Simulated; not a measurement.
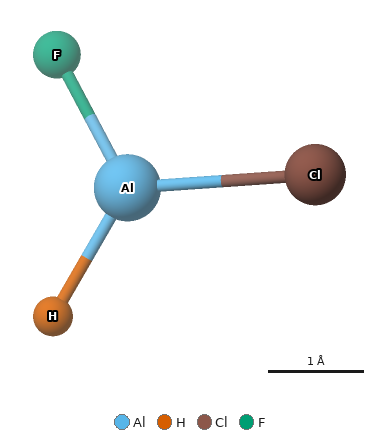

*The input geometry (ball-and-stick view, seen at a tilt). Sticks mark near contacts.*

Bond lengths as drawn: Al–Cl 2.09 Å, Al–F 1.66 Å and Al–H 1.56 Å.

# Molecular dynamics of AlHClF

System: AlHClF.
Method: RKS PBE0/def2-SVP.

One setting was made poor on purpose. It belongs to a series of runs on one base structure; here: dynamics from the start.

### Output
```
Engine: dft, aarch64-unknown-linux-gnu
Functional definition: PBE0
  parameter a = 0.25
  parameter kappa = 0.804
  parameter beta = 0.06672455060314922
  exchange = (1 - a)*pbe_x(kappa = kappa, mu = beta*pi^2/3) + a*exact_x
  correlation = pbe_c(beta = beta)
529 factors; integrals over basis functions are off by at most 6.1e-4 eV
mean field evaluation 1: about -21836.2990 eV, gradient 3.5e1 eV
mean field evaluation 2: about -21832.8785 eV, gradient 5.9e1 eV
mean field evaluation 4: about -21838.3275 eV, gradient 1.2e0 eV
mean field evaluation 8: about -21838.3416 eV, gradient 7.4e-3 eV
mean field -21838.34161627 eV, -802.5442518384 hartree, gradient 2.2e-5 eV, S^2 0.000000; 0 other end points of the search recorded, 0 dependent functions left out
the calculation of the forces begins
reference -21838.34164193 eV, -802.5442527813 hartree; 20, 20 occupied and 35, 35 virtual orbitals, 529 factors
md step     0: t =     0.00 fs  T =    50.0 K  F+E_penalty+E_count = -21838.34161627 eV  E_kin = 0.012926 eV  conserved = -21838.32869027 eV  (25 SCF iters)
these checks for a lower state are left out or cut short: starts, cluster_reference, orbital_swaps, neighbouring_geometries, increment
529 factors; integrals over basis functions are off by at most 6.3e-4 eV
mean field evaluation 16: about -21838.3286 eV, gradient 2.6e-3 eV
mean field -21838.33884528 eV, -802.5441500065 hartree, gradient 8.4e-6 eV, S^2 0.000000; 0 other end points of the search recorded, 0 dependent functions left out
[... from here on the field's lines of each further geometry are left out, up to the last ...]
md step     1: t =     4.00 fs  T =    41.6 K  F+E_penalty+E_count = -21838.33884528 eV  E_kin = 0.010754 eV  conserved = -21838.32809103 eV  (28 SCF iters)
md step     2: t =     8.00 fs  T =    28.9 K  F+E_penalty+E_count = -21838.33585073 eV  E_kin = 0.007460 eV  conserved = -21838.32839076 eV  (27 SCF iters)
md step     3: t =    12.00 fs  T =    15.7 K  F+E_penalty+E_count = -21838.33191579 eV  E_kin = 0.004051 eV  conserved = -21838.32786467 eV  (27 SCF iters)
md step     4: t =    16.00 fs  T =    12.0 K  F+E_penalty+E_count = -21838.33125423 eV  E_kin = 0.003091 eV  conserved = -21838.32816363 eV  (28 SCF iters)
md step     5: t =    20.00 fs  T =    13.5 K  F+E_penalty+E_count = -21838.33161654 eV  E_kin = 0.003488 eV  conserved = -21838.32812864 eV  (22 SCF iters)
md step     6: t =    24.00 fs  T =    18.6 K  F+E_penalty+E_count = -21838.33286214 eV  E_kin = 0.004814 eV  conserved = -21838.32804864 eV  (27 SCF iters)
md step     7: t =    28.00 fs  T =    27.2 K  F+E_penalty+E_count = -21838.33540978 eV  E_kin = 0.007030 eV  conserved = -21838.32837981 eV  (27 SCF iters)
md step     8: t =    32.00 fs  T =    33.4 K  F+E_penalty+E_count = -21838.33672454 eV  E_kin = 0.008641 eV  conserved = -21838.32808377 eV  (27 SCF iters)
md step     9: t =    36.00 fs  T =    36.5 K  F+E_penalty+E_count = -21838.33806768 eV  E_kin = 0.009448 eV  conserved = -21838.32861967 eV  (28 SCF iters)
md step    10: t =    40.00 fs  T =    27.6 K  F+E_penalty+E_count = -21838.33512533 eV  E_kin = 0.007123 eV  conserved = -21838.32800183 eV  (28 SCF iters)
md step    11: t =    44.00 fs  T =    16.2 K  F+E_penalty+E_count = -21838.33247397 eV  E_kin = 0.004181 eV  conserved = -21838.32829306 eV  (27 SCF iters)
md step    12: t =    48.00 fs  T =     7.6 K  F+E_penalty+E_count = -21838.32985866 eV  E_kin = 0.001968 eV  conserved = -21838.32789109 eV  (22 SCF iters)
md step    13: t =    52.00 fs  T =     9.4 K  F+E_penalty+E_count = -21838.33059997 eV  E_kin = 0.002424 eV  conserved = -21838.32817567 eV  (23 SCF iters)
md step    14: t =    56.00 fs  T =    16.3 K  F+E_penalty+E_count = -21838.33243673 eV  E_kin = 0.004223 eV  conserved = -21838.32821352 eV  (22 SCF iters)
md step    15: t =    60.00 fs  T =    24.6 K  F+E_penalty+E_count = -21838.33442809 eV  E_kin = 0.006358 eV  conserved = -21838.32807051 eV  (29 SCF iters)
md step    16: t =    64.00 fs  T =    34.9 K  F+E_penalty+E_count = -21838.33738316 eV  E_kin = 0.009028 eV  conserved = -21838.32835543 eV  (27 SCF iters)
md step    17: t =    68.00 fs  T =    42.8 K  F+E_penalty+E_count = -21838.33912727 eV  E_kin = 0.011072 eV  conserved = -21838.32805487 eV  (27 SCF iters)
md step    18: t =    72.00 fs  T =    45.5 K  F+E_penalty+E_count = -21838.34040392 eV  E_kin = 0.011761 eV  conserved = -21838.32864313 eV  (27 SCF iters)
md step    19: t =    76.00 fs  T =    34.9 K  F+E_penalty+E_count = -21838.33708451 eV  E_kin = 0.009018 eV  conserved = -21838.32806617 eV  (24 SCF iters)
md step    20: t =    80.00 fs  T =    21.9 K  F+E_penalty+E_count = -21838.33399049 eV  E_kin = 0.005671 eV  conserved = -21838.32831988 eV  (28 SCF iters)
md step    21: t =    84.00 fs  T =    11.8 K  F+E_penalty+E_count = -21838.33090248 eV  E_kin = 0.003057 eV  conserved = -21838.32784525 eV  (23 SCF iters)
md step    22: t =    88.00 fs  T =    14.1 K  F+E_penalty+E_count = -21838.33176817 eV  E_kin = 0.003657 eV  conserved = -21838.32811141 eV  (23 SCF iters)
md step    23: t =    92.00 fs  T =    22.7 K  F+E_penalty+E_count = -21838.33411052 eV  E_kin = 0.005879 eV  conserved = -21838.32823118 eV  (22 SCF iters)
md step    24: t =    96.00 fs  T =    30.6 K  F+E_penalty+E_count = -21838.33605344 eV  E_kin = 0.007918 eV  conserved = -21838.32813588 eV  (27 SCF iters)
md step    25: t =   100.00 fs  T =    35.5 K  F+E_penalty+E_count = -21838.33763096 eV  E_kin = 0.009166 eV  conserved = -21838.32846525 eV  (28 SCF iters)
md step    26: t =   104.00 fs  T =    34.1 K  F+E_penalty+E_count = -21838.33684299 eV  E_kin = 0.008805 eV  conserved = -21838.32803839 eV  (27 SCF iters)
md step    27: t =   108.00 fs  T =    31.4 K  F+E_penalty+E_count = -21838.33667158 eV  E_kin = 0.008107 eV  conserved = -21838.32856462 eV  (28 SCF iters)
md step    28: t =   112.00 fs  T =    20.0 K  F+E_penalty+E_count = -21838.33312565 eV  E_kin = 0.005166 eV  conserved = -21838.32795971 eV  (28 SCF iters)
md step    29: t =   116.00 fs  T =     9.5 K  F+E_penalty+E_count = -21838.33070536 eV  E_kin = 0.002460 eV  conserved = -21838.32824570 eV  (28 SCF iters)
md step    30: t =   120.00 fs  T =     4.1 K  F+E_penalty+E_count = -21838.32893125 eV  E_kin = 0.001056 eV  conserved = -21838.32787572 eV  (23 SCF iters)
md step    31: t =   124.00 fs  T =    10.5 K  F+E_penalty+E_count = -21838.33086497 eV  E_kin = 0.002713 eV  conserved = -21838.32815227 eV  (22 SCF iters)
md step    32: t =   128.00 fs  T =    21.9 K  F+E_penalty+E_count = -21838.33396590 eV  E_kin = 0.005663 eV  conserved = -21838.32830319 eV  (27 SCF iters)
md step    33: t =   132.00 fs  T =    30.4 K  F+E_penalty+E_count = -21838.33599733 eV  E_kin = 0.007850 eV  conserved = -21838.32814764 eV  (27 SCF iters)
md step    34: t =   136.00 fs  T =    36.2 K  F+E_penalty+E_count = -21838.33776964 eV  E_kin = 0.009363 eV  conserved = -21838.32840693 eV  (28 SCF iters)
md step    35: t =   140.00 fs  T =    37.6 K  F+E_penalty+E_count = -21838.33769651 eV  E_kin = 0.009712 eV  conserved = -21838.32798457 eV  (28 SCF iters)
md step    36: t =   144.00 fs  T =    37.0 K  F+E_penalty+E_count = -21838.33813084 eV  E_kin = 0.009575 eV  conserved = -21838.32855563 eV  (27 SCF iters)
md step    37: t =   148.00 fs  T =    28.0 K  F+E_penalty+E_count = -21838.33527241 eV  E_kin = 0.007234 eV  conserved = -21838.32803807 eV  (27 SCF iters)
md step    38: t =   152.00 fs  T =    18.6 K  F+E_penalty+E_count = -21838.33313046 eV  E_kin = 0.004815 eV  conserved = -21838.32831525 eV  (24 SCF iters)
md step    39: t =   156.00 fs  T =    12.4 K  F+E_penalty+E_count = -21838.33105910 eV  E_kin = 0.003201 eV  conserved = -21838.32785768 eV  (23 SCF iters)
the calculation of the forces begins
reference -21838.33291440 eV, -802.5439320506 hartree; 20, 20 occupied and 35, 35 virtual orbitals, 529 factors
529 factors; integrals over basis functions are off by at most 6.3e-4 eV
mean field evaluation 320: about -21838.3328 eV, gradient 1.9e-1 eV
mean field -21838.33288877 eV, -802.5439311087 hartree, gradient 1.5e-5 eV, S^2 0.000000; 1 other end points of the search recorded, 0 dependent functions left out
the calculation of the forces begins
reference -21838.33291440 eV, -802.5439320506 hartree; 20, 20 occupied and 35, 35 virtual orbitals, 529 factors
md step    40: t =   160.00 fs  T =    18.5 K  F+E_penalty+E_count = -21838.33288877 eV  E_kin = 0.004790 eV  conserved = -21838.32809919 eV  (23 SCF iters)
```

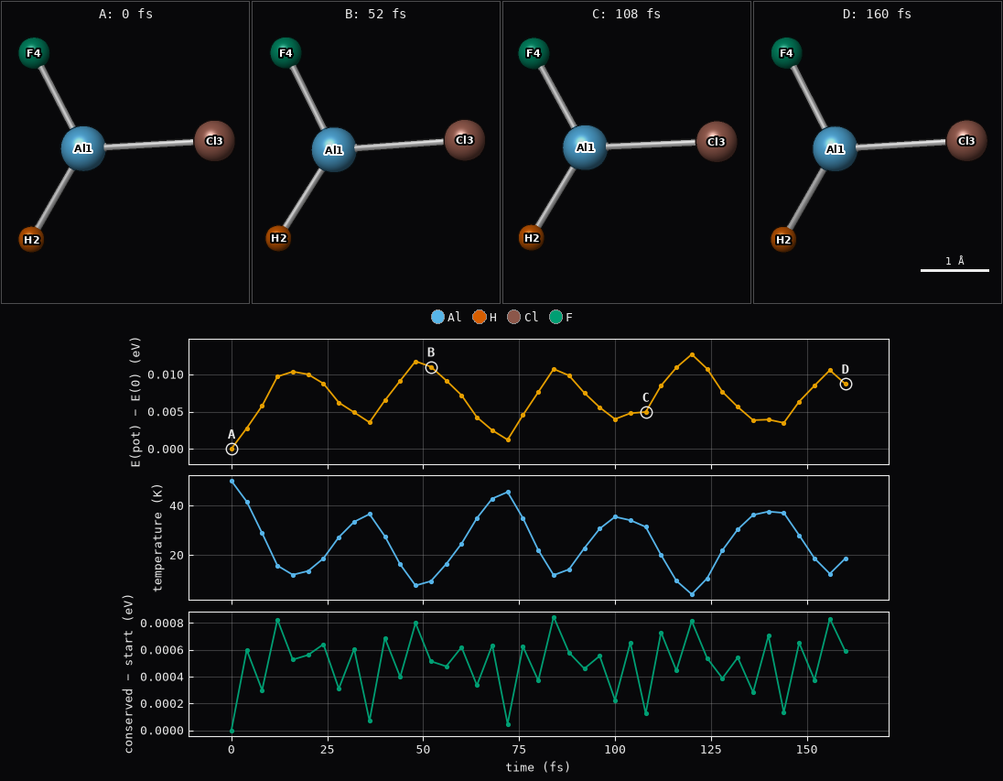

*Frames of the molecular dynamics (ball-and-stick, seen at a tilt) above the curves, on which the letters mark them.*

The trajectory kept here has 41 frames over 160 fs. The temperature starts at 50 K, ranges from 4 to 50 K and averages 23 K over the second half. The potential energy ends 0.009 eV above its first value. The conserved quantity stays within 0.00084 eV. After an unweighted best fit of the last frame on the first, the root-mean-square displacement is 0.03 Å.

```
Total energy: -21838.33291440 eV, -802.5439320506 hartree
Atom 0 at     0.038587     0.010915     0.001379 Å, force    -0.242805    -0.249410    -0.025557 eV/Å
Atom 1 at    -0.034285    -0.105626     1.568015 Å, force     0.060311     0.099210    -0.102167 eV/Å
Atom 2 at     1.813057    -0.002381    -1.096487 Å, force     0.012423     0.065929     0.033581 eV/Å
Atom 3 at    -1.382263    -0.005453    -0.866357 Å, force     0.170071     0.084271     0.094143 eV/Å
Dipole moment:     0.065882     0.051422     0.272421 e Å
```

### Trajectory as extended XYZ (Å, eV, eV/Å), 22 of the 41 frames kept, from step=0 to step=40
```
4
Properties=species:S:1:pos:R:3:forces:R:3 step=0 time_fs=0.0 energy=-21838.34162 temperature=50.0
Al    0.0356    0.0000   -0.0041   -0.0015   0.0000  -0.0005
H     0.0006    0.0000    1.5605    0.0008   0.0000   0.0003
Cl    1.8150    0.0000   -1.0945    0.0002   0.0000   0.0002
F    -1.3834    0.0000   -0.8619    0.0006   0.0000  -0.0001
4
Properties=species:S:1:pos:R:3:forces:R:3 step=2 time_fs=8.0 energy=-21838.33585 temperature=28.9
Al    0.0421    0.0078    0.0004   -0.3539  -0.1787  -0.0871
H    -0.0211   -0.0794    1.5597    0.0380   0.0670   0.0350
Cl    1.8082   -0.0017   -1.0947    0.1493   0.0491  -0.0542
F    -1.3788   -0.0038   -0.8679    0.1666   0.0627   0.1063
4
Properties=species:S:1:pos:R:3:forces:R:3 step=4 time_fs=16.0 energy=-21838.33125 temperature=12.0
Al    0.0412    0.0117    0.0035   -0.2235  -0.2749   0.0947
H    -0.0211   -0.1195    1.5681    0.0369   0.1098  -0.0827
Cl    1.8038   -0.0025   -1.0957    0.1778   0.0732  -0.0527
F    -1.3694   -0.0056   -0.8709    0.0087   0.0919   0.0408
4
Properties=species:S:1:pos:R:3:forces:R:3 step=6 time_fs=24.0 energy=-21838.33286 temperature=18.6
Al    0.0358    0.0096    0.0075    0.1799  -0.2091  -0.0578
H    -0.0013   -0.0968    1.5593   -0.0104   0.0757   0.1403
Cl    1.8024   -0.0021   -1.0975    0.0947   0.0610   0.0006
F    -1.3600   -0.0046   -0.8726   -0.2642   0.0725  -0.0831
4
Properties=species:S:1:pos:R:3:forces:R:3 step=8 time_fs=32.0 energy=-21838.33673 temperature=33.4
Al    0.0338    0.0027    0.0118    0.2418  -0.0613   0.1351
H     0.0138   -0.0261    1.5870   -0.0359   0.0255  -0.1626
Cl    1.8026   -0.0007   -1.0994    0.0220   0.0165   0.0495
F    -1.3586   -0.0012   -0.8767   -0.2280   0.0193  -0.0220
4
Properties=species:S:1:pos:R:3:forces:R:3 step=10 time_fs=40.0 energy=-21838.33513 temperature=27.6
Al    0.0368   -0.0054    0.0169   -0.0610   0.1251  -0.3990
H     0.0079    0.0586    1.5699   -0.0292  -0.0444   0.1488
Cl    1.8033    0.0010   -1.1005    0.0045  -0.0364   0.0718
F    -1.3639    0.0027   -0.8811    0.0857  -0.0442   0.1784
4
Properties=species:S:1:pos:R:3:forces:R:3 step=11 time_fs=44.0 energy=-21838.33247 temperature=16.2
Al    0.0383   -0.0087    0.0169   -0.1801   0.2104  -0.2361
H    -0.0023    0.0930    1.5818   -0.0075  -0.0828  -0.0607
Cl    1.8037    0.0017   -1.1005    0.0136  -0.0571   0.0729
F    -1.3661    0.0043   -0.8815    0.1740  -0.0705   0.2239
4
Properties=species:S:1:pos:R:3:forces:R:3 step=13 time_fs=52.0 energy=-21838.33060 temperature=9.4
Al    0.0379   -0.0113    0.0133   -0.1250   0.2613  -0.2871
H    -0.0228    0.1198    1.5651    0.0232  -0.0954   0.1004
Cl    1.8047    0.0022   -1.0997    0.0275  -0.0738   0.0654
F    -1.3664    0.0056   -0.8771    0.0743  -0.0921   0.1212
4
Properties=species:S:1:pos:R:3:forces:R:3 step=15 time_fs=60.0 energy=-21838.33443 temperature=24.6
Al    0.0351   -0.0080    0.0048    0.1569   0.1991   0.2053
H    -0.0291    0.0876    1.5748    0.0423  -0.0817  -0.1301
Cl    1.8062    0.0015   -1.0978    0.0442  -0.0530   0.0368
F    -1.3648    0.0040   -0.8691   -0.2435  -0.0644  -0.1120
4
Properties=species:S:1:pos:R:3:forces:R:3 step=17 time_fs=68.0 energy=-21838.33913 temperature=42.8
Al    0.0354   -0.0005   -0.0012    0.1637   0.0187  -0.0056
H    -0.0124    0.0100    1.5527    0.0135  -0.0066   0.1585
Cl    1.8085   -0.0001   -1.0953    0.0745  -0.0055  -0.0159
F    -1.3704    0.0003   -0.8642   -0.2518  -0.0066  -0.1370
4
Properties=species:S:1:pos:R:3:forces:R:3 step=19 time_fs=76.0 energy=-21838.33708 temperature=34.9
Al    0.0390    0.0075   -0.0054   -0.1648  -0.1716   0.1710
H     0.0136   -0.0721    1.5685   -0.0137   0.0700  -0.1580
Cl    1.8120   -0.0018   -1.0930    0.1039   0.0456  -0.0692
F    -1.3834   -0.0035   -0.8632    0.0746   0.0560   0.0562
4
Properties=species:S:1:pos:R:3:forces:R:3 step=21 time_fs=84.0 energy=-21838.33090 temperature=11.8
Al    0.0390    0.0118   -0.0077   -0.2779  -0.2557  -0.2345
H     0.0309   -0.1153    1.5429   -0.0399   0.0894   0.1481
Cl    1.8173   -0.0027   -1.0919    0.0513   0.0744  -0.0684
F    -1.3943   -0.0056   -0.8607    0.2665   0.0920   0.1548
4
Properties=species:S:1:pos:R:3:forces:R:3 step=23 time_fs=92.0 energy=-21838.33411 temperature=22.7
Al    0.0335    0.0103   -0.0131    0.0342  -0.2378   0.1064
H     0.0252   -0.1017    1.5555   -0.0319   0.0942  -0.1011
Cl    1.8234   -0.0024   -1.0919   -0.0705   0.0651  -0.0123
F    -1.3974   -0.0048   -0.8537    0.0681   0.0785   0.0070
4
Properties=species:S:1:pos:R:3:forces:R:3 step=25 time_fs=100.0 energy=-21838.33763 temperature=35.5
Al    0.0287    0.0036   -0.0174    0.3308  -0.0775   0.0837
H     0.0009   -0.0342    1.5441    0.0046   0.0287   0.0495
Cl    1.8283   -0.0010   -1.0922   -0.1695   0.0223   0.0429
F    -1.3984   -0.0015   -0.8465   -0.1660   0.0265  -0.1761
4
Properties=species:S:1:pos:R:3:forces:R:3 step=27 time_fs=108.0 energy=-21838.33667 temperature=31.4
Al    0.0306   -0.0048   -0.0194    0.1488   0.1123   0.0982
H    -0.0199    0.0496    1.5451    0.0443  -0.0425  -0.0074
Cl    1.8303    0.0008   -1.0917   -0.1619  -0.0312   0.0426
F    -1.4040    0.0026   -0.8446   -0.0312  -0.0386  -0.1335
4
Properties=species:S:1:pos:R:3:forces:R:3 step=29 time_fs=116.0 energy=-21838.33071 temperature=9.5
Al    0.0357   -0.0107   -0.0194   -0.2191   0.2537   0.0258
H    -0.0154    0.1094    1.5448    0.0450  -0.0972  -0.0509
Cl    1.8297    0.0021   -1.0906   -0.0855  -0.0688  -0.0059
F    -1.4102    0.0055   -0.8467    0.2596  -0.0878   0.0310
4
Properties=species:S:1:pos:R:3:forces:R:3 step=30 time_fs=120.0 energy=-21838.32893 temperature=4.1
Al    0.0369   -0.0117   -0.0196   -0.2783   0.2824   0.0931
H    -0.0028    0.1196    1.5495    0.0268  -0.1119  -0.1294
Cl    1.8287    0.0023   -1.0900   -0.0520  -0.0750  -0.0328
F    -1.4106    0.0060   -0.8477    0.3035  -0.0954   0.0691
4
Properties=species:S:1:pos:R:3:forces:R:3 step=32 time_fs=128.0 energy=-21838.33397 temperature=21.9
Al    0.0348   -0.0090   -0.0197   -0.0488   0.2038  -0.0379
H     0.0299    0.0921    1.5357   -0.0328  -0.0726   0.1057
Cl    1.8261    0.0018   -1.0893   -0.0305  -0.0592  -0.0645
F    -1.4046    0.0046   -0.8481    0.1121  -0.0720  -0.0033
4
Properties=species:S:1:pos:R:3:forces:R:3 step=34 time_fs=136.0 energy=-21838.33777 temperature=36.2
Al    0.0317   -0.0018   -0.0192    0.2640   0.0445   0.2627
H     0.0435    0.0201    1.5500   -0.0611  -0.0174  -0.0582
Cl    1.8229    0.0003   -1.0897   -0.0270  -0.0125  -0.0659
F    -1.3951    0.0010   -0.8488   -0.1759  -0.0146  -0.1386
4
Properties=species:S:1:pos:R:3:forces:R:3 step=36 time_fs=144.0 energy=-21838.33813 temperature=37.0
Al    0.0340    0.0065   -0.0138    0.1244  -0.1444   0.1473
H     0.0222   -0.0632    1.5505   -0.0278   0.0552  -0.0062
Cl    1.8194   -0.0015   -1.0913    0.0059   0.0407  -0.0514
F    -1.3905   -0.0032   -0.8535   -0.1025   0.0485  -0.0897
4
Properties=species:S:1:pos:R:3:forces:R:3 step=38 time_fs=152.0 energy=-21838.33313 temperature=18.6
Al    0.0387    0.0116   -0.0054   -0.2360  -0.2559  -0.1089
H    -0.0145   -0.1128    1.5505    0.0299   0.0942   0.0593
Cl    1.8159   -0.0025   -1.0937    0.0387   0.0713  -0.0202
F    -1.3888   -0.0057   -0.8609    0.1674   0.0903   0.0699
4
Properties=species:S:1:pos:R:3:forces:R:3 step=40 time_fs=160.0 energy=-21838.33289 temperature=18.5
Al    0.0386    0.0109    0.0014   -0.2428  -0.2494  -0.0256
H    -0.0343   -0.1056    1.5680    0.0603   0.0992  -0.1022
Cl    1.8131   -0.0024   -1.0965    0.0124   0.0659   0.0336
F    -1.3823   -0.0055   -0.8664    0.1701   0.0843   0.0941
```

This output came from the following input.

### The input
```yaml
crystal:
  periodic: [false, false, false]
  atoms:
    - { symbol: Al, position_ang: [0.035571, 0.0, -0.00408] }
    - { symbol: H, position_ang: [0.000568, 0.0, 1.56048] }
    - { symbol: Cl, position_ang: [1.814984, 0.0, -1.094514] }
    - { symbol: F, position_ang: [-1.383424, 0.0, -0.861886] }
basis:
  gaussian: { orbitals: def2-SVP }
hamiltonian:
  xc: pbe0
md:
  timestep: 4.0
  n_steps: 40
  ensemble: nve
  temperature: 50.0
  initial_velocities: maxwell_boltzmann
  seed: 184513
```

Run as:
```bash
dft run input.yaml --threads 1 --pin off --max-ram 2048MiB --backend cpu --events-out ev --progress --plain --runs-dir out
```

### Results in brief

```csv
quantity,value
outcome,finished
mean temperature over the second half,23 K
trajectory,"40 steps, 160 fs"
ensemble,nve
temperature in the input,50.0 K
time step,4.0 fs
potential energy (last step),−21838.3329 eV
mean-field energy (last step),−21838.3329 eV
largest force (length of the vector) (last step),0.349 eV/Å
hardware,"1 thread of Arm Neoverse V1, 24 GiB of memory available, shared host"
wall time,55 s
peak memory,0.096 GiB
```

### Remarks

A deliberately poor setting: time step. So short a trajectory is not equilibrated.
